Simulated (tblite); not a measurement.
# Dissociation calculation, with input and output: C2H10B4Si

C2H10B4Si, computed with IPEA1-xTB, R-SCC (tblite 0.8.0).

The geometry comes from this level: GFN2-xTB.

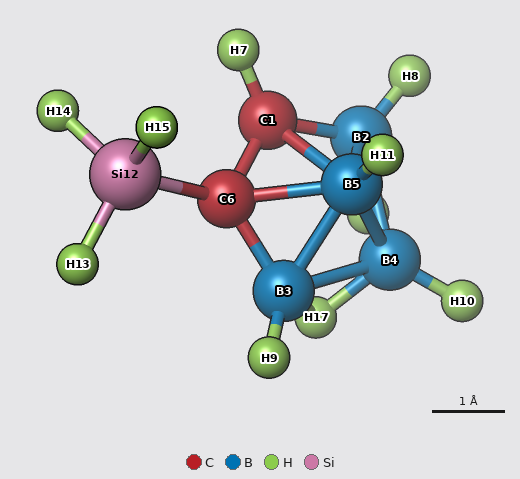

Figure 1. The input geometry (ball-and-stick view, seen at a tilt; atoms are numbered from 1 in the order of the input). Bond lengths as drawn: B–B 1.72 to 1.82 Å, B–C 1.51 to 1.78 Å, B–H 1.17 to 1.34 Å, C–C 1.43 Å, C–H 1.09 Å, C–Si 1.88 Å and H–Si 1.47 Å.

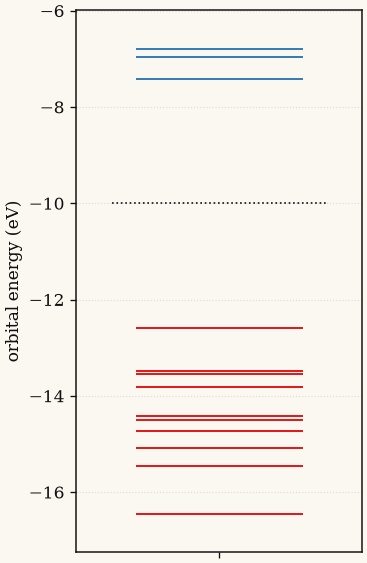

Figure 2. Orbital energies near the frontier; the dotted line parts filled from empty levels, and levels within 0.02 eV of each other stand side by side. Highest filled −12.59 eV, lowest empty −7.41 eV, 5.18 eV apart.

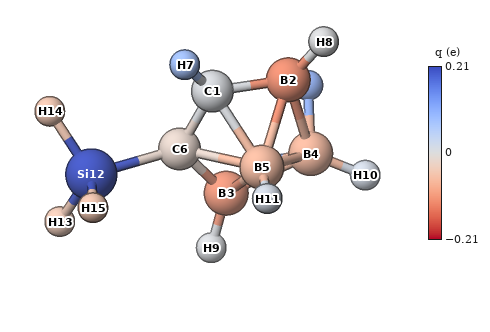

Figure 3. Mulliken charges, as the colour of each atom (ball-and-stick view, seen at a tilt; atoms are numbered from 1 in the order of the input). By element: C −0.02 to +0.01, B −0.12 to −0.06, H −0.05 to +0.10 and Si +0.20 e.

The input and output of the run follow.

### Input (job.py)
```python
import json
import numpy as np
from tblite.interface import Calculator
from tblite.interface import symbols_to_numbers

geometry = """
C     -1.015290    -0.601560     0.304690
B     -1.336710     0.501740     1.288970
B      0.693100     0.993770    -0.551630
B     -0.107070     1.782880     0.879320
B      0.416870     0.145360     1.009740
C      0.020520    -0.368810    -0.651780
H     -1.375070    -1.619500     0.416170
H     -2.001780     0.368580     2.245000
H      1.683620     1.282770    -1.107250
H      0.218010     2.727770     1.493540
H      1.170050    -0.456630     1.670730
Si     0.674070    -1.828820    -1.639640
H      1.446760    -1.336930    -2.784980
H     -0.487380    -2.593480    -2.119550
H      1.517170    -2.721440    -0.834140
H     -1.440960     1.694590     0.811520
H     -0.075900     2.029710    -0.430700
"""
lines = [l.split() for l in geometry.strip().splitlines()]
symbols = [l[0] for l in lines]
numbers = np.array(symbols_to_numbers(symbols))
positions = np.array([l[1:4] for l in lines], float) / 0.52917721

def run(atoms, charge, uhf):
    xtb = Calculator("IPEA1-xTB", numbers[atoms], positions[atoms], charge=charge, uhf=uhf)
    xtb.set("verbosity", 0)
    return xtb.singlepoint()

result = run(list(range(len(numbers))), 0, 0)
a, b = [0, 1, 2, 3, 4, 5, 6, 7, 8, 10, 11, 12, 13, 14, 15, 16], [9]  # atoms on either side of the bond
channels = [[0, 1, 0, 1], [1, 0, -1, 0]]  # charge and unpaired electrons of a, then of b
print(f"whole molecule: E = {result.get('energy'):.8f} Eh")
print("fragment a:", " ".join(symbols[i] for i in a), "  fragment b:", " ".join(symbols[i] for i in b))
de = []
for qa, na, qb, nb in channels:
    ea, eb = run(a, qa, na).get("energy"), run(b, qb, nb).get("energy")
    de.append(float(ea + eb - result.get("energy")))
    print(f"a({qa:+d}, {na}) + b({qb:+d}, {nb}): E(a) = {ea:.6f}, E(b) = {eb:.6f} Eh, snapping energy {de[-1] * 2625.4996:.3f} kJ/mol")
out = {k: np.asarray(result.get(k)).tolist() for k in ("energy", "gradient", "charges", "dipole", "orbital-energies", "orbital-occupations")}
out.update(symbols=symbols, positions=(positions * 0.529177210903).tolist(), snap=de)
json.dump(out, open("results.json", "w"))
```

Launch command:
```bash
python job.py
```

### The program's output
```
whole molecule: E = -18.68660505 Eh
fragment a: C B B B B C H H H H Si H H H H H   fragment b: H
a(+0, 1) + b(+0, 1): E(a) = -17.982407, E(b) = -0.386674 Eh, snapping energy 833.659 kJ/mol
a(+1, 0) + b(-1, 0): E(a) = -17.484545, E(b) = -0.620929 Eh, snapping energy 1525.760 kJ/mol
```

### Summary

| quantity | value |
| --- | --- |
| outcome | converged |
| total energy | −18.686605 hartree |
| basis functions | 59 |
| largest force | 3.374 eV/Å |
| HOMO | −12.59 eV |
| LUMO | −7.41 eV |
| dipole moment | 1.90 D |
| hardware | 1 thread of Intel Xeon @ 2.50GHz (Skylake/Cascade Lake), 189 GiB of memory available, shared host |
| peak memory | 0.067 GiB |

The tblite run behind this (17 atoms in its input) needed 0.37 s of wall time on one thread of Intel Xeon at 2.5 GHz (Skylake/Cascade Lake). The machine was shared with other jobs, which can slow a run.
